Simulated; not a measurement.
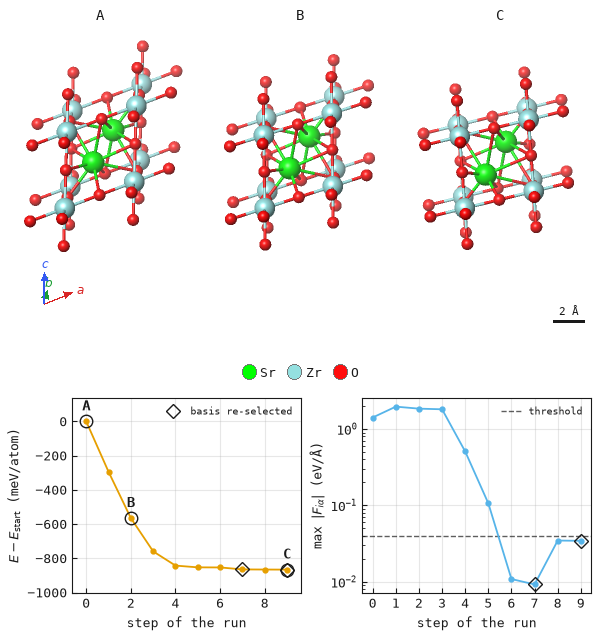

Frames of a relaxation of solid Sr2ZrO3 (a generated structure, set up in R-3m) (coarse preliminary run), marked on the history of the run. A ball-and-stick model of the cell of the calculation, seen from a free direction.

Computed with DFT PBE, scalar-relativistic, plane waves, PAW. Set-up: plane-wave cutoff 420 eV; k-point mesh 6 × 6 × 6; occupations gaussian; smearing width 0.1 eV; no spin polarisation; cell and atoms relaxed; force threshold 0.04 eV/Å; at most 70 steps.

Describe the path.

The energy falls by 866 meV per atom in 7 accepted moves (9 points after the start). Largest force component: 1.4 eV/Å at the start, 0.034 eV/Å at the end. The pressure goes from −8.18 to 0.23 GPa. The SCF was repeated twice at an unchanged geometry on a basis and grid sized afresh for the cell, which shifted the energy by 11.5 meV per atom at most. The largest moves relative to the cell, 0.31 Å, are those of Sr atoms. Zr and O stay in place. The drawn cell changes as follows: a = b = c 4.981 → 4.665 Å (−6.3 %), α 66.6° → 80.4°, β 66.6° → 80.4°, γ 66.6° → 80.4°; the volume changes by −2.1 %. Among the contacts that change: Sr–Zr 4.276 → 3.138 Å, O–Sr 2.833 → 2.352 Å, Sr–Zr 3.188 → 3.479 Å, O–Sr 3.120 → 3.377 Å. Bond angles that change, for instance: Sr–O–Zr 73.3° → 95.9°, Sr–O–Zr 106.7° → 84.1°, O–Sr–O 57.8° → 79.6°. The space group stays R-3m (No. 166). The run took 2.5 min on 1 thread of Intel(R) Xeon(R) Processor @ 2.50GHz (Skylake/Cascade Lake), with other jobs on the host, peak memory 0.45 GiB. Energy changes below include the shifts from bases selected anew. From step 0 to 2: Sr atoms move most (0.13 Å), volume −5.5 %, energy −565 meV per atom. From step 2 to 9: Sr atoms move most (0.20 Å), volume +3.5 %, energy −301 meV per atom.

```json
{"step": "0", "E − E(0), meV/atom": "0.00", "largest force component, eV/Å": "1.4147", "pressure, GPa": "-8.18", "volume, Å³/atom": "16.644", "note": ""}
{"step": "1", "E − E(0), meV/atom": "-294.05", "largest force component, eV/Å": "1.9628", "pressure, GPa": "-7.25", "volume, Å³/atom": "16.265", "note": ""}
{"step": "2", "E − E(0), meV/atom": "-564.85", "largest force component, eV/Å": "1.8475", "pressure, GPa": "-4.14", "volume, Å³/atom": "15.730", "note": ""}
{"step": "3", "E − E(0), meV/atom": "-759.14", "largest force component, eV/Å": "1.8120", "pressure, GPa": "-6.49", "volume, Å³/atom": "16.489", "note": ""}
{"step": "4", "E − E(0), meV/atom": "-842.15", "largest force component, eV/Å": "0.5078", "pressure, GPa": "4.93", "volume, Å³/atom": "15.448", "note": ""}
{"step": "5", "E − E(0), meV/atom": "-852.44", "largest force component, eV/Å": "0.1065", "pressure, GPa": "-0.46", "volume, Å³/atom": "16.178", "note": ""}
{"step": "6", "E − E(0), meV/atom": "-852.93", "largest force component, eV/Å": "0.0109", "pressure, GPa": "0.09", "volume, Å³/atom": "16.104", "note": ""}
{"step": "7", "E − E(0), meV/atom": "-864.41", "largest force component, eV/Å": "0.0092", "pressure, GPa": "0.92", "volume, Å³/atom": "16.104", "note": "same geometry, new basis"}
{"step": "8", "E − E(0), meV/atom": "-865.22", "largest force component, eV/Å": "0.0347", "pressure, GPa": "0.17", "volume, Å³/atom": "16.289", "note": ""}
{"step": "9", "E − E(0), meV/atom": "-865.70", "largest force component, eV/Å": "0.0344", "pressure, GPa": "0.23", "volume, Å³/atom": "16.289", "note": "same geometry, new basis"}
```
